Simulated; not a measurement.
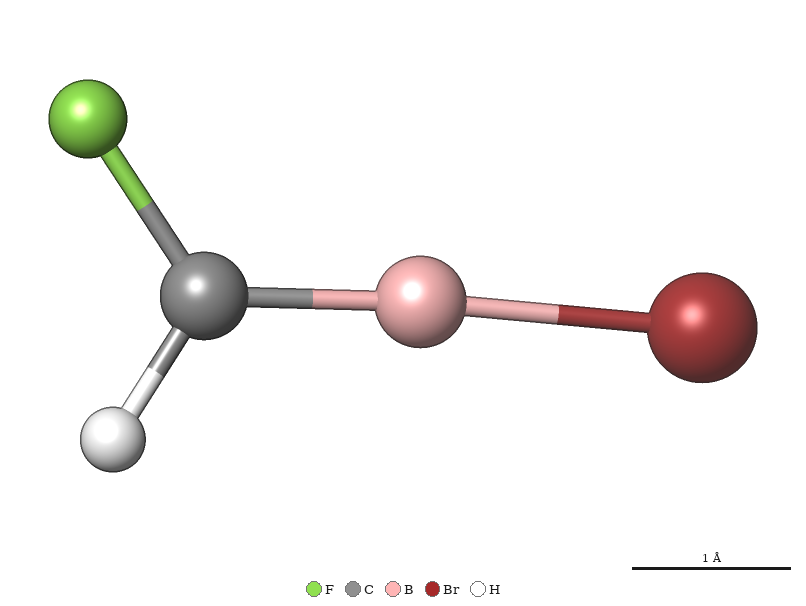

A ball-and-stick model of a molecule.

What does the picture show?

It has 5 atoms: 1 carbon, 1 hydrogen, 1 boron, 1 bromine and 1 fluorine (CHBBrF). Its SMILES string is `F/C=B/Br`. Among its groups: C–F bond. All atoms lie on one plane. Coordination: 1 C trigonal planar; 1 B linear.

The parts below concern this one geometry. Atoms keep their numbers from picture to picture. Computed geometry: PBE0-D4/def2-TZVP optimisation. No frequency run is at hand to confirm it as a minimum.

## Charges

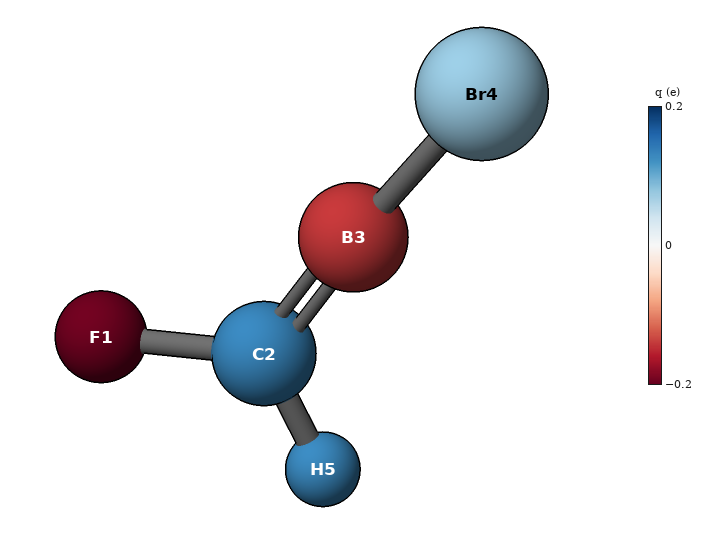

Atoms are coloured by their Mulliken charges. No frequency run is at hand to confirm it as a minimum. Method: RKS PBE0-D4/def2-TZVP.

**Which atom carries the highest charge (most positive or least negative)?**

C2, H5 (0.13 e).

**And the lowest?**

F1 (−0.20 e).

List the Mulliken charges.

| atom | value (e) |
| --- | --- |
| F1 | −0.20 |
| C2 | 0.13 |
| B3 | −0.14 |
| Br4 | 0.08 |
| H5 | 0.13 |

## Electronic properties

No frequency run is at hand to confirm it as a minimum. Level of theory: RKS PBE0-D4/def2-TZVPP.

Predict the main results.

- HOMO energy (Kohn–Sham orbital): −6.33 eV
- LUMO energy (Kohn–Sham orbital): −2.23 eV
- HOMO–LUMO gap: 4.10 eV

## Dipole moment

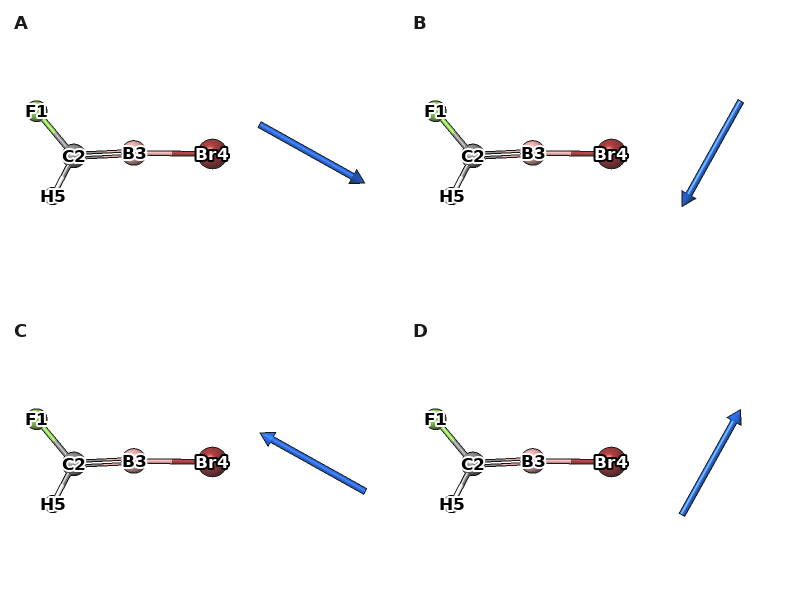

The same molecule four times, each with an arrow. No frequency run is at hand to confirm it as a minimum. Method: RKS PBE0-D4/def2-TZVP.

**Which arrow points along the dipole moment, from the negative to the positive end?**

A. The dipole moment is 2.13 D; it points from the side of F1 to the side of Br4 (the outermost atoms at the two ends).

Mulliken values depend strongly on the basis set and can even reverse the polarity of a bond.

Wall times with 5 atoms in the input: PBE0-D4/def2-TZVPP, 2.5 s; PBE0-D4/def2-TZVP relaxation, 41 s. They ran on 2 threads of Arm Neoverse V1. Launch command: `dft run in.yaml --threads 2 --pin off --events-out ev --progress --plain --max-ram 4352MiB`. This isn't a like-for-like benchmark. The hosts were shared with other jobs. The program was a development build.
